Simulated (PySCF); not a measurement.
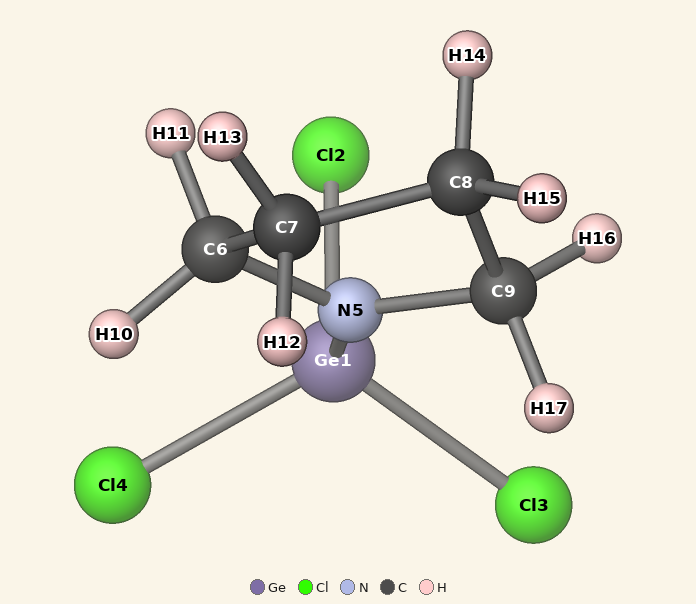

Depth is shown by fading: the farther an atom, the more it takes the colour of the background. Computed geometry: PBE0-D3(BJ)/def2-SVP optimisation. No frequency run is at hand to confirm it as a minimum.

Q: How is the 5-membered ring N5–C6–C7–C8–C9 puckered?

A: It is a twist (half-chair). The Cremer–Pople amplitude Q is 0.39 Å.

Q: Give the torsion angles round the ring, beginning with the bond from its second to its third atom.

A: 32°, −40°, 31°, −11°, −13°.

The PBE0-D3(BJ)/def2-SVP geometry optimisation behind this (17 atoms in its input) took 6.5 min (wall time) on 2 threads of Intel Xeon Platinum 8259CL, with a peak memory of 1.1 GiB. The host was shared, so the time is rough.
